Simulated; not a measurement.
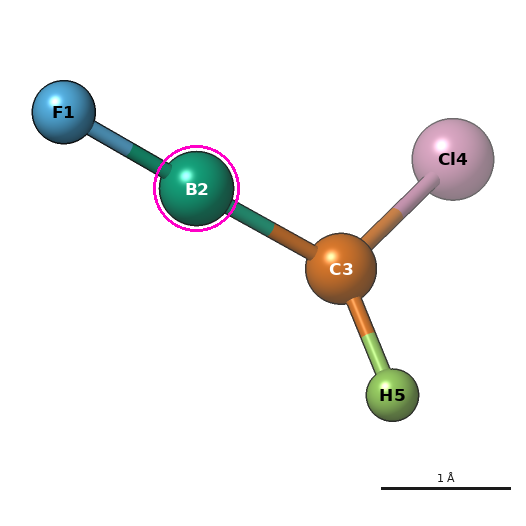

Orthographic view. Depth is shown by fading: the farther an atom, the more it takes the colour of the background. Computed geometry: PBE-D4/def2-SVP optimisation. No frequency run is at hand to confirm it as a minimum.

Name the neighbours of the circled atom.

Answer. The circled atom is B2; it is bonded to F1, C3.

Which atom is nearest the viewer?

Answer. F1, 0.9 Å in front of the mean position.

Which two atoms are farthest apart in space?

Answer. F1 and Cl4, 3.84 Å.

Which atom is farthest from the viewer?

Answer. Cl4, 1.4 Å behind the mean position.

Time and hardware: the calculation behind this (5 atoms in its input) took 11 s of wall time on 2 threads of Arm Neoverse N1. The host was shared, and the program was a development build.
